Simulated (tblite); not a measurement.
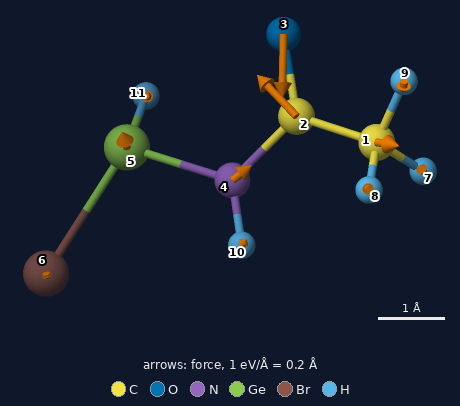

Starting geometry of C2H5BrGeNO (multiplicity 2) with the computed forces as orange arrows. Style: ball-and-stick. Shown at a tilt.

These are results of GFN2-xTB geometry optimisation, gas phase (tblite), not measurements. 

### What follows when this structure is relaxed?

It isn't relaxed: the largest force vector, on O3, is 4.95 eV/Å. The final displacements have little in common with the starting forces (cosine between the two patterns 0.23). After 44 geometry steps the energy has fallen by 0.967 eV. The largest move after the best rigid fit is that of O3, 0.55 Å. Largest moves by element: O 0.55 Å, H 0.52 Å, Ge 0.38 Å, Br 0.34 Å, C 0.22 Å, N 0.15 Å. Among the contacts that change: O3–Ge5 3.088 → 2.375 Å, C2–N4 1.424 → 1.320 Å, N4–Ge5 1.887 → 1.975 Å, Ge5–Br6 2.310 → 2.389 Å. Among the angles between lasting bonds that change: C2–N4–Ge5 120.7° → 100.0°, Ge5–N4–H10 118.3° → 138.8°, N4–Ge5–H11 110.9° → 96.2°. Among other motions, groups turn about N4–Ge5 by about 20°.

Time and hardware: the GFN2-xTB geometry optimisation behind this (11 atoms in its input) took 0.22 s on one thread of Arm Neoverse V2, with a peak memory of 0.18 GiB. The host was shared with other jobs.
